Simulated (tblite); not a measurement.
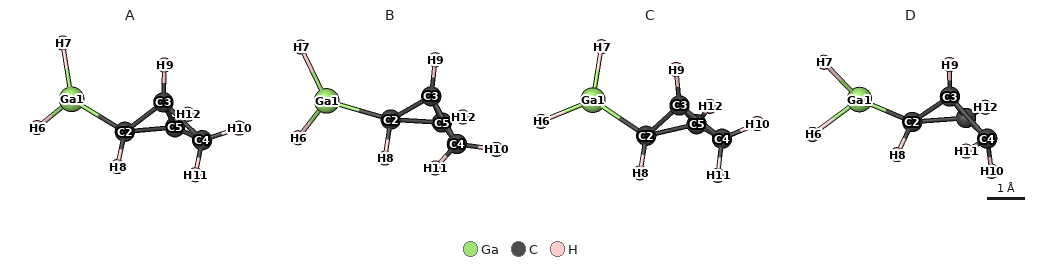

4 geometries from one relaxation of C4H7Ga, in shuffled order. A ball-and-stick model, seen at a tilt.

Method: GFN2-xTB geometry optimisation, gas phase in tblite 0.8.0. 

Put them in the order of the run, from the start to the converged end.

Answer. D, B, A, C. They are steps 0, 12, 45, 107, at +501.6 kJ/mol, +129.3 kJ/mol, +5.68 kJ/mol relative to the last. The largest move after the best rigid fit is that of H10, 1.63 Å. Largest moves by element: H 1.63 Å, C 0.46 Å, Ga 0.38 Å. Near-neighbour distances that change, for instance: C3–C5 1.365 → 1.481 Å, Ga1–H6 1.665 → 1.583 Å, Ga1–C2 1.930 → 2.009 Å, C3–C4 1.569 → 1.495 Å. Among the angles between lasting bonds that change: C5–C4–H10 86.4° → 117.9°, C3–C4–H11 88.5° → 118.8°, H6–Ga1–H7 90.6° → 115.2°. Over 107 geometry steps the energy falls by 501.6 kJ/mol.

Time and hardware: the GFN2-xTB geometry optimisation behind this (12 atoms in its input) took 0.41 s (wall time) on one thread of Intel Xeon Platinum 8488C, with a peak memory of 0.18 GiB. The host was shared with other jobs, which can slow a run.
